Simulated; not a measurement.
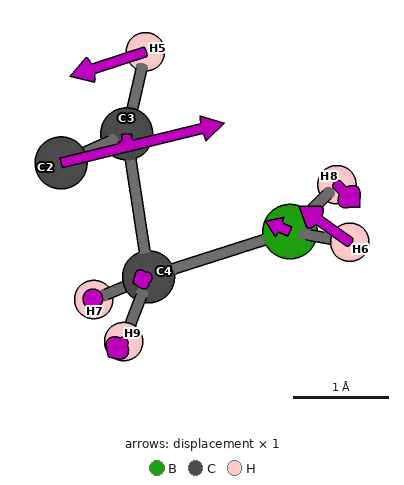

A relaxation of C3H5B. The starting structure is drawn; purple arrows show the displacements, at their true length. The two geometries are superimposed by the best rigid fit.

The picture is a ball-and-stick view, seen at a tilt.



All numbers below come from an electronic-structure code, RKS PBE0-D4/def2-TZVP. (force threshold 0.005 eV/Å; at most 200 steps)

What happened in the run?

Answer. A C atom moves most after the best rigid fit: 1.79 Å. By element the largest moves are C 1.79 Å, H 0.88 Å, B 0.29 Å. Among the contacts that change: C–H 3.178 → 1.168 Å, B–C 2.900 → 1.681 Å, B–C 2.037 → 1.667 Å, C–C 2.122 → 2.429 Å. New bonds form, among them: B–C (2.90 → 1.68 Å), C–H (3.18 → 1.17 Å). Among the angles between lasting bonds that change: C–C–C 93.9° → 115.5°, C–C–H 139.5° → 118.9°, C–B–H 119.1° → 138.8°. Among other motions, torsion angles change about B–C by about 35°. The energy falls by 1.252 eV in 28 accepted moves (30 points after the start). Largest force component: 1.1 eV/Å at the start, 0.0035 eV/Å at the end. The line search rejected the trial steps at points 21, 27 of the run, counted from 0. The run took 90 s on 2 threads of Arm Neoverse V1, with other jobs on the host.
